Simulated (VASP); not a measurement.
## Electronic structure of LiCl in real space

```xyz
2
Lattice="0.0153 -2.5237 -2.5278 -2.5053 -2.5553 0.0469 -2.5346 0.0762 -2.5888" Properties=species:S:1:pos:R:3 pbc="T T T"
Li   -2.5781   -0.0565   -2.6568
Cl   -2.4286   -2.5914   -2.4435
```

Space group P1; started from the rocksalt prototype, which need not be the ambient phase; changed on purpose from its base cell (strained and displaced).

Computed with DFT, PBE, plane waves, PAW in VASP 6.6.1.

Core electrons are frozen (PAW), and the valence fields are smoothed inside the atomic spheres.

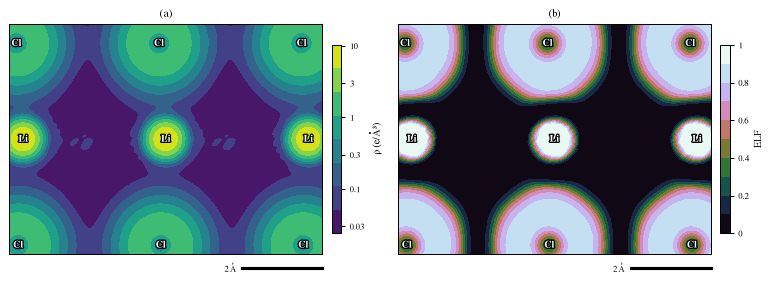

Figure 1. (a) valence pseudo-density; (b) electron localisation function on the (011̄) plane of the conventional cell.

### Describe what can be read from this map.

Atoms in the plane: Li and Cl. Li–Cl (2.41 Å): ρ at the midpoint is about 0.3 e/Å³; the ELF peaks at about 0.90 in the valence shell of Cl, 0.8 Å from its nucleus, and falls to about 0 next to Li (a largely ionic contact). Between the atoms the lowest density in this plane is 0.02 e/Å³.

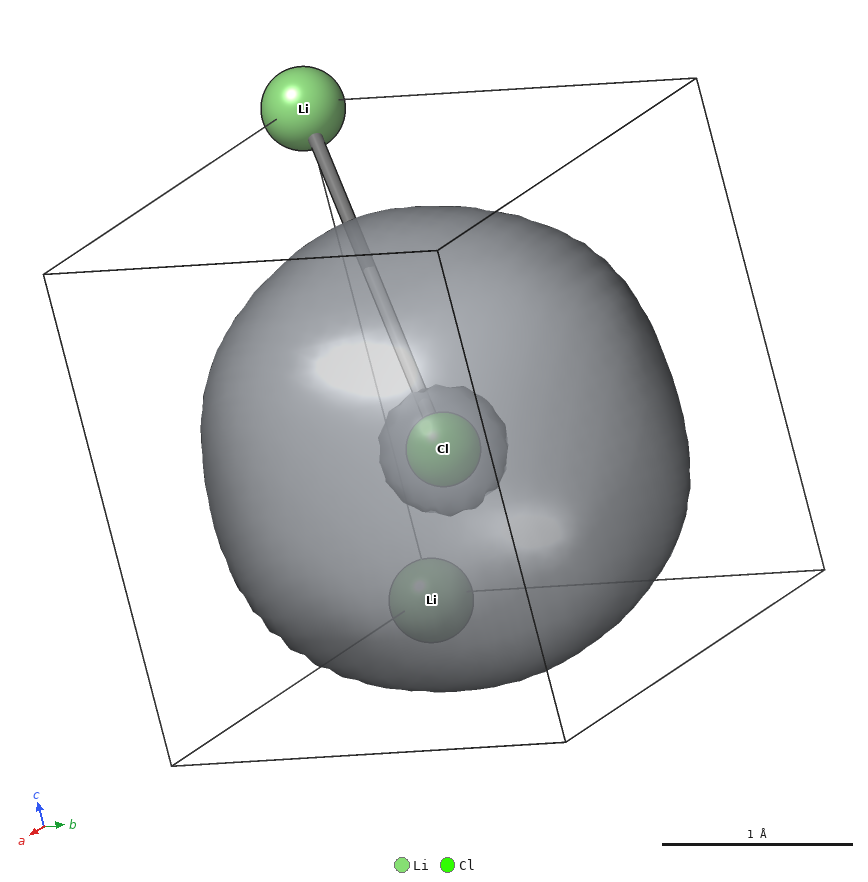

Figure 2. Isosurface of the electron localisation function at 0.65 (grey), seen slightly off an axis. Core shells and regions of very low density are left out. Sticks mark near contacts.

### Where are the electrons localised?

The surface consists of one region wrapped around Cl (its valence shell), counted in one cell of 2 atoms. Any copies at cell faces, edges or corners count once. Profiles from the grid: Li–Cl (2.55 Å): the ELF peaks at about 0.90 in the valence shell of Cl, 0.8 Å from its nucleus, and falls to about 0 next to Li (a closed-shell, largely ionic contact).

### Does the calculation make it a metal, or give it a gap?

It is gapped, with a Kohn–Sham gap of 6.2 eV on the k-point mesh (the band edges may lie off the mesh, which would make the gap smaller).

The PBE single point behind this (2 atoms in its input) needed 36 s on one MPI rank of Intel Xeon 6975P-C. Command: `mpirun -np 1 vasp_std`. The host was shared with other jobs, which can slow a run.
